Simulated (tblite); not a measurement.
## Geometry relaxation, with input and output: C2H9NOSi2

The run: geometry relaxation of C2H9NOSi2, SMILES [SiH3]O[Si@@H]1CCN1. Method and program: GFN2-xTB geometry optimisation, gas phase (tblite 0.8.0).

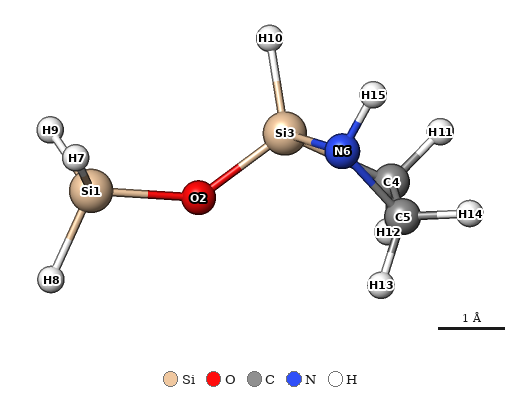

**Figure 1.** The starting structure (ball-and-stick view, seen at a tilt; atoms are numbered from 1 in the order of the input).

The input:
```
{"job": {"xc": "GFN2-xTB", "basis": "xTB", "kind": "relax"}, "charge": 0, "multiplicity": 1}
Si     2.858900     0.029300    -0.481100
O      1.203500     0.144200    -0.618200
Si    -0.121900    -0.696400    -0.168300
C     -1.785200    -0.071500    -0.785800
C     -1.746600     0.878900     0.458800
N     -0.790400     0.047700     1.210200
H      3.256400    -0.055200     0.939500
H      3.483500     1.227000    -1.101000
H      3.320600    -1.185000    -1.194400
H      0.042100    -2.140000     0.076100
H     -2.581000    -0.833300    -0.737000
H     -1.813200     0.416400    -1.747400
H     -1.374500     1.891100     0.233600
H     -2.710100     1.014100     0.946100
H     -1.246400    -0.659400     1.773400
```

The first line tells a small driver script what to run in tblite; the rest is the geometry in Å.

Command:
```bash
OMP_NUM_THREADS=1 python <driver script> task.json out
```

Output:
```
step      E/eV     max force
  0    -527.68486    2.319
  1    -527.82243    0.796
  2    -527.89972    0.666
  3    -527.96000    0.703
  4    -528.00441    0.612
  5    -528.03388    0.439
  6    -528.05890    0.438
  7    -528.08593    0.589
  8    -528.11217    0.457
  9    -528.12976    0.348
 10    -528.14486    0.366
 11    -528.16127    0.338
 12    -528.17720    0.387
 13    -528.19357    0.396
 14    -528.21153    0.355
 15    -528.23087    0.418
 16    -528.25248    0.509
 17    -528.27599    0.537
 18    -528.29125    0.883
 19    -528.26887    1.499
 20    -528.32106    0.281
 21    -528.33447    0.259
 22    -528.35331    1.216
 23    -528.37416    0.252
 24    -528.38192    0.236
 25    -528.39906    0.846
 26    -528.41208    0.264
 27    -528.42222    0.246
 28    -528.43275    0.240
 29    -528.44081    0.203
 30    -528.44852    0.199
 31    -528.45667    0.168
 32    -528.46126    0.212
 33    -528.46436    0.192
 34    -528.46718    0.134
 35    -528.46997    0.156
 36    -528.47232    0.131
 37    -528.47420    0.127
 38    -528.47596    0.118
 39    -528.47841    0.143
 40    -528.48207    0.197
 41    -528.48667    0.209
 42    -528.49088    0.186
 43    -528.49446    0.174
 44    -528.49694    0.174
 45    -528.49957    0.151
 46    -528.50293    0.192
 47    -528.50677    0.168
 48    -528.51036    0.155
 49    -528.51298    0.228
 50    -528.51466    0.176
 51    -528.51621    0.092
 52    -528.51756    0.093
 53    -528.51842    0.173
 54    -528.51906    0.142
 55    -528.52042    0.072
 56    -528.52133    0.068
 57    -528.52230    0.079
 58    -528.52279    0.078
 59    -528.52323    0.061
 60    -528.52362    0.039
 61    -528.52392    0.038
 62    -528.52408    0.028
 63    -528.52418    0.025
 64    -528.52427    0.022
 65    -528.52437    0.024
 66    -528.52445    0.020
 67    -528.52452    0.016
 68    -528.52457    0.015
 69    -528.52462    0.019
 70    -528.52468    0.021
 71    -528.52475    0.026
 72    -528.52486    0.023
 73    -528.52499    0.028
 74    -528.52513    0.032
 75    -528.52527    0.031
 76    -528.52542    0.037
 77    -528.52561    0.036
 78    -528.52586    0.042
 79    -528.52616    0.045
 80    -528.52646    0.037
 81    -528.52671    0.039
 82    -528.52694    0.037
 83    -528.52719    0.044
 84    -528.52754    0.050
 85    -528.52795    0.049
 86    -528.52830    0.044
 87    -528.52852    0.030
 88    -528.52862    0.032
 89    -528.52874    0.030
 90    -528.52887    0.028
 91    -528.52907    0.035
 92    -528.52930    0.039
 93    -528.52959    0.047
 94    -528.52989    0.043
 95    -528.53013    0.032
 96    -528.53031    0.033
 97    -528.53051    0.033
 98    -528.53079    0.045
 99    -528.53114    0.047
100    -528.53147    0.041
101    -528.53172    0.035
102    -528.53185    0.039
103    -528.53196    0.026
104    -528.53203    0.021
105    -528.53210    0.019
106    -528.53214    0.018
107    -528.53221    0.018
108    -528.53226    0.014
109    -528.53229    0.011
110    -528.53230    0.009
111    -528.53231    0.006
112    -528.53232    0.005
113    -528.53232    0.003
114    -528.53232    0.003
```

Trajectory as extended XYZ (Å, eV, eV/Å), 12 frames, from step=0 to step=114:
```
15
Properties=species:S:1:pos:R:3:forces:R:3 step=0 energy=-527.68486
Si    2.8589    0.0293   -0.4811   -0.1600   0.1020  -0.0460
O     1.2035    0.1442   -0.6182    0.7210  -0.5350   0.0060
Si   -0.1219   -0.6964   -0.1683    1.0620  -0.9120  -0.7750
C    -1.7852   -0.0715   -0.7858   -0.3200   0.8090  -0.6220
C    -1.7466    0.8789    0.4588   -0.7150  -1.0840  -0.8540
N    -0.7904    0.0477    1.2102   -0.0130   0.9110   2.1330
H     3.2564   -0.0552    0.9395   -0.2070   0.0040  -0.2630
H     3.4835    1.2270   -1.1010   -0.4780  -0.2790   0.1230
H     3.3206   -1.1850   -1.1944   -0.2520   0.2290   0.1350
H     0.0421   -2.1400    0.0761    0.2170   0.2200  -0.3150
H    -2.5810   -0.8333   -0.7370    0.3730   0.5260   0.1130
H    -1.8132    0.4164   -1.7474   -0.3130   0.2040  -0.2610
H    -1.3745    1.8911    0.2336    0.2880  -0.6130   0.0710
H    -2.7101    1.0141    0.9461   -0.0520  -0.1850   0.1710
H    -1.2464   -0.6594    1.7734   -0.1510   0.6040   0.3840
15
Properties=species:S:1:pos:R:3:forces:R:3 step=10 energy=-528.14486
Si    2.8791   -0.0004   -0.4768    0.0180  -0.0370  -0.0010
O     1.2574   -0.0111   -0.6236   -0.0430   0.0650   0.0760
Si   -0.1084   -0.7208   -0.1289   -0.0410   0.0440   0.0460
C    -1.7312   -0.0137   -0.8396    0.0540  -0.0610  -0.0570
C    -1.7777    0.8281    0.4318    0.0180  -0.0880   0.1780
N    -0.8096    0.0767    1.2661    0.0960   0.0080  -0.1440
H     3.2177   -0.0579    0.9553    0.0030  -0.0010  -0.2320
H     3.3155    1.2476   -1.1200   -0.1140  -0.1800   0.0830
H     3.3031   -1.2089   -1.2038    0.0790   0.1600   0.1160
H     0.1402   -2.1435   -0.0562   -0.0610  -0.2190  -0.0180
H    -2.4913   -0.7914   -0.8029   -0.0530   0.0310  -0.0280
H    -1.8550    0.5296   -1.7664    0.2050   0.0590  -0.1220
H    -1.3468    1.8215    0.2457   -0.3010  -0.1290   0.1630
H    -2.7524    0.8976    0.9102   -0.0600   0.1810  -0.0310
H    -1.2449   -0.4454    2.0136    0.1980   0.1680  -0.0290
15
Properties=species:S:1:pos:R:3:forces:R:3 step=20 energy=-528.32106
Si    2.8361   -0.0417   -0.4878    0.2360   0.0180   0.0410
O     1.2220   -0.1170   -0.5591    0.2220  -0.1710  -0.0150
Si   -0.1552   -0.8244   -0.0846   -0.0030   0.2430  -0.1170
C    -1.6703    0.0167   -0.8651   -0.1460   0.0330   0.0510
C    -1.8557    0.7851    0.4463    0.1250  -0.0190   0.2270
N    -0.8654    0.0333    1.2255    0.0420  -0.1740  -0.2070
H     3.2522   -0.0783    0.9244   -0.0420   0.0360  -0.1490
H     3.1005    1.2375   -1.1471    0.0710  -0.0990   0.0320
H     3.4324   -1.2053   -1.1767   -0.1620   0.1980   0.0590
H     0.0934   -2.2541   -0.1847   -0.1730  -0.0360   0.1760
H    -2.4707   -0.6983   -0.9925   -0.2040  -0.0780  -0.1010
H    -1.6063    0.6168   -1.7625    0.1030   0.1030  -0.0080
H    -1.5377    1.8310    0.3660   -0.0760  -0.0240  -0.0350
H    -2.8604    0.7696    0.8813    0.0440  -0.1700  -0.0790
H    -0.9192   -0.0630    2.2214   -0.0340   0.1400   0.1260
15
Properties=species:S:1:pos:R:3:forces:R:3 step=31 energy=-528.45667
Si    2.8904   -0.0464   -0.4887   -0.0960  -0.0420  -0.0220
O     1.2917   -0.3216   -0.5549   -0.0150  -0.0870   0.0410
Si   -0.1754   -0.8496   -0.0997   -0.0020   0.0210   0.0160
C    -1.6714    0.0434   -0.8847    0.0170   0.0500   0.0310
C    -1.9109    0.7113    0.4729   -0.0610   0.0250   0.0410
N    -0.8959   -0.0170    1.2159    0.0570   0.0130   0.0170
H     3.3043   -0.0201    0.9217   -0.0260   0.0030  -0.1360
H     3.1055    1.2407   -1.1584   -0.0330  -0.0930   0.0660
H     3.4887   -1.1672   -1.2164    0.0570   0.0520   0.0390
H    -0.1300   -2.3126   -0.0508    0.0190   0.1630   0.0370
H    -2.5047   -0.5846   -1.1868    0.1050  -0.0290   0.0120
H    -1.4759    0.7541   -1.6777    0.0290   0.0340  -0.0800
H    -1.7154    1.7856    0.4651    0.0240   0.1210  -0.0600
H    -2.9146    0.5628    0.8760   -0.0840  -0.1360   0.0490
H    -0.6909    0.2292    2.1711    0.0110  -0.0940  -0.0510
15
Properties=species:S:1:pos:R:3:forces:R:3 step=41 energy=-528.48667
Si    2.8988   -0.0887   -0.5150   -0.0470   0.0510   0.0050
O     1.3268   -0.4774   -0.5680    0.0190   0.0090   0.0130
Si   -0.1808   -0.8216   -0.0868    0.0980  -0.0740  -0.0390
C    -1.6475    0.0972   -0.8906    0.1080  -0.0840   0.0270
C    -1.9461    0.7078    0.4831   -0.0470  -0.0330   0.0390
N    -0.8738    0.0477    1.2116    0.1540   0.0650  -0.0920
H     3.3050   -0.0154    0.8905    0.0090  -0.0280  -0.0290
H     3.0264    1.2217   -1.1587    0.0050  -0.0760  -0.0060
H     3.5882   -1.1623   -1.2324   -0.0190   0.0600   0.0190
H    -0.1903   -2.2759    0.0273   -0.0410  -0.0130  -0.0050
H    -2.4331   -0.5584   -1.2511   -0.0500   0.0800   0.0050
H    -1.4302    0.8339   -1.6558   -0.0020   0.0130  -0.0030
H    -1.8698    1.7954    0.5107    0.0900   0.1280  -0.0410
H    -2.9274    0.4382    0.8727   -0.1570  -0.1240   0.0620
H    -0.6505    0.2657    2.1670   -0.1200   0.0260   0.0450
15
Properties=species:S:1:pos:R:3:forces:R:3 step=51 energy=-528.51621
Si    2.8944   -0.1056   -0.5270   -0.0190   0.0320   0.0190
O     1.3454   -0.5862   -0.5678    0.0220   0.0090   0.0550
Si   -0.1784   -0.8156   -0.0691    0.0430  -0.0230  -0.0290
C    -1.6273    0.1180   -0.8930    0.0610  -0.0350   0.0010
C    -1.9589    0.7009    0.4850    0.0280  -0.0210   0.0060
N    -0.7821    0.1944    1.1768    0.0710   0.0000   0.0440
H     3.3204   -0.0355    0.8706   -0.0270   0.0230   0.0070
H     2.9785    1.1954   -1.1902   -0.0330  -0.0110   0.0200
H     3.6625   -1.1221   -1.2420   -0.0720  -0.0440  -0.0360
H    -0.2742   -2.2661    0.0879   -0.0080   0.0120  -0.0260
H    -2.4212   -0.5033   -1.2945    0.0210   0.0470  -0.0300
H    -1.3686    0.8771   -1.6251   -0.0360  -0.0290   0.0130
H    -2.0022    1.7914    0.5217   -0.0280   0.0660  -0.0360
H    -2.8923    0.3017    0.8928   -0.0080  -0.0270   0.0250
H    -0.7003    0.2635    2.1785   -0.0150   0.0010  -0.0320
15
Properties=species:S:1:pos:R:3:forces:R:3 step=62 energy=-528.52408
Si    2.8909   -0.1056   -0.5204   -0.0180   0.0080   0.0020
O     1.3568   -0.6245   -0.5254   -0.0100  -0.0110   0.0000
Si   -0.1771   -0.8196   -0.0615    0.0030   0.0060   0.0060
C    -1.6099    0.1215   -0.8971   -0.0040   0.0060   0.0140
C    -1.9546    0.6915    0.4834    0.0130   0.0000   0.0180
N    -0.7483    0.2359    1.1647    0.0040  -0.0100   0.0070
H     3.3223   -0.0132    0.8733    0.0280  -0.0010  -0.0010
H     2.9415    1.1958   -1.1846   -0.0130   0.0000   0.0000
H     3.6181   -1.1319   -1.2638    0.0030   0.0000   0.0030
H    -0.3103   -2.2678    0.0819    0.0000  -0.0060  -0.0010
H    -2.4032   -0.4799   -1.3268    0.0000   0.0040  -0.0140
H    -1.3352    0.8932   -1.6088   -0.0080  -0.0040  -0.0110
H    -2.0505    1.7806    0.5176    0.0010  -0.0040  -0.0010
H    -2.8636    0.2473    0.9035    0.0110   0.0050  -0.0230
H    -0.6816    0.2847    2.1685   -0.0090   0.0070   0.0010
15
Properties=species:S:1:pos:R:3:forces:R:3 step=72 energy=-528.52486
Si    2.8864   -0.1058   -0.5190    0.0040  -0.0030  -0.0160
O     1.3598   -0.6456   -0.5118    0.0030  -0.0080   0.0130
Si   -0.1786   -0.8237   -0.0578   -0.0040   0.0150   0.0130
C    -1.6028    0.1256   -0.8988   -0.0110   0.0090   0.0080
C    -1.9524    0.6908    0.4822   -0.0070  -0.0140   0.0040
N    -0.7462    0.2387    1.1643    0.0080   0.0080   0.0140
H     3.3447   -0.0094    0.8657    0.0010   0.0040   0.0100
H     2.9109    1.1957   -1.1839   -0.0040   0.0030  -0.0010
H     3.6177   -1.1272   -1.2654    0.0010   0.0060  -0.0090
H    -0.3235   -2.2705    0.0841   -0.0020  -0.0120   0.0010
H    -2.3966   -0.4696   -1.3361   -0.0030  -0.0050  -0.0110
H    -1.3239    0.9001   -1.6051    0.0110   0.0050  -0.0200
H    -2.0602    1.7785    0.5228    0.0180  -0.0060  -0.0090
H    -2.8577    0.2347    0.8956   -0.0210   0.0080   0.0000
H    -0.6821    0.2959    2.1678    0.0060  -0.0110   0.0040
15
Properties=species:S:1:pos:R:3:forces:R:3 step=82 energy=-528.52694
Si    2.8801   -0.0989   -0.5194    0.0060  -0.0050  -0.0150
O     1.3765   -0.6946   -0.4307    0.0010  -0.0080  -0.0100
Si   -0.1830   -0.8404   -0.0410   -0.0140   0.0020   0.0130
C    -1.5868    0.1257   -0.9021    0.0110   0.0170   0.0020
C    -1.9453    0.6982    0.4746   -0.0070  -0.0080  -0.0170
N    -0.7573    0.2244    1.1746   -0.0150  -0.0050   0.0280
H     3.4081    0.0144    0.8397   -0.0190   0.0020   0.0020
H     2.8260    1.2033   -1.1816    0.0080  -0.0010  -0.0040
H     3.6082   -1.0968   -1.3017   -0.0130   0.0210  -0.0060
H    -0.3528   -2.2846    0.0878    0.0020  -0.0350  -0.0050
H    -2.3817   -0.4599   -1.3527    0.0180   0.0000   0.0320
H    -1.2930    0.8968   -1.6063    0.0270   0.0100  -0.0170
H    -2.0266    1.7882    0.5104    0.0040   0.0040  -0.0050
H    -2.8696    0.2667    0.8728    0.0080  -0.0070   0.0110
H    -0.7071    0.2656    2.1799   -0.0180   0.0140  -0.0100
15
Properties=species:S:1:pos:R:3:forces:R:3 step=93 energy=-528.52959
Si    2.8590   -0.0919   -0.5293    0.0150   0.0060   0.0180
O     1.3859   -0.7460   -0.3594    0.0220   0.0090  -0.0210
Si   -0.1852   -0.8664   -0.0057   -0.0180   0.0080  -0.0380
C    -1.5490    0.1268   -0.9006   -0.0080   0.0090  -0.0080
C    -1.9310    0.7089    0.4655   -0.0100  -0.0080  -0.0220
N    -0.7786    0.2002    1.1985   -0.0070   0.0140   0.0260
H     3.4328    0.0398    0.8109   -0.0110  -0.0120  -0.0280
H     2.7425    1.2120   -1.1820   -0.0100  -0.0110  -0.0020
H     3.5875   -1.0539   -1.3570   -0.0350   0.0210   0.0240
H    -0.3754   -2.3112    0.0842    0.0030  -0.0210   0.0260
H    -2.3445   -0.4526   -1.3581    0.0180   0.0160  -0.0020
H    -1.2301    0.8875   -1.6066    0.0110  -0.0140   0.0150
H    -1.9840    1.8009    0.5018    0.0130  -0.0020  -0.0110
H    -2.8771    0.3028    0.8387    0.0040  -0.0040   0.0000
H    -0.7571    0.2509    2.2038    0.0140  -0.0100   0.0220
15
Properties=species:S:1:pos:R:3:forces:R:3 step=103 energy=-528.53196
Si    2.8221   -0.0765   -0.5408    0.0170  -0.0040   0.0080
O     1.3871   -0.7942   -0.3108    0.0090  -0.0030   0.0030
Si   -0.1880   -0.8971    0.0304   -0.0190  -0.0040  -0.0170
C    -1.4988    0.1282   -0.9015   -0.0100  -0.0020  -0.0030
C    -1.9105    0.7142    0.4538   -0.0040   0.0080  -0.0050
N    -0.7925    0.1783    1.2221   -0.0110   0.0110  -0.0010
H     3.4483    0.0613    0.7742   -0.0110   0.0010  -0.0200
H     2.6301    1.2246   -1.1810   -0.0020  -0.0010   0.0080
H     3.5399   -1.0071   -1.4096   -0.0020   0.0040   0.0050
H    -0.4017   -2.3373    0.1359    0.0190  -0.0100   0.0070
H    -2.2921   -0.4268   -1.3902   -0.0050   0.0100  -0.0100
H    -1.1322    0.8829   -1.5908   -0.0030  -0.0130   0.0130
H    -1.9388    1.8070    0.4878    0.0090   0.0030   0.0100
H    -2.8771    0.3301    0.7967    0.0130  -0.0030  -0.0020
H    -0.8002    0.2206    2.2282   -0.0010   0.0030   0.0040
15
Properties=species:S:1:pos:R:3:forces:R:3 step=114 energy=-528.53232
Si    2.8162   -0.0749   -0.5423    0.0000  -0.0010   0.0000
O     1.3856   -0.7986   -0.3042   -0.0010  -0.0010  -0.0010
Si   -0.1910   -0.9045    0.0331    0.0010  -0.0010   0.0020
C    -1.4957    0.1267   -0.9019   -0.0010  -0.0010  -0.0010
C    -1.9074    0.7167    0.4517    0.0000   0.0010  -0.0010
N    -0.7965    0.1724    1.2236    0.0010  -0.0010  -0.0010
H     3.4491    0.0648    0.7680    0.0000   0.0000   0.0020
H     2.6148    1.2274   -1.1769   -0.0010   0.0000   0.0010
H     3.5331   -1.0011   -1.4158    0.0010   0.0020  -0.0010
H    -0.3924   -2.3460    0.1455    0.0000   0.0000   0.0000
H    -2.2920   -0.4187   -1.3965   -0.0020  -0.0010   0.0000
H    -1.1178    0.8781   -1.5881    0.0000   0.0020   0.0000
H    -1.9268    1.8097    0.4874    0.0010   0.0010  -0.0020
H    -2.8774    0.3390    0.7915    0.0010   0.0000   0.0000
H    -0.8063    0.2170    2.2295    0.0020   0.0010   0.0020
```

Key numbers:

| quantity | value |
| --- | --- |
| outcome | converged |
| total energy | −528.5323 eV |
| hardware | 1 CPU thread, shared host |
| wall time | 2.5 s |
| peak memory | 0.18 GiB |

Hardware used: one thread of Intel Xeon at 2.5 GHz. The machine was shared with other jobs.
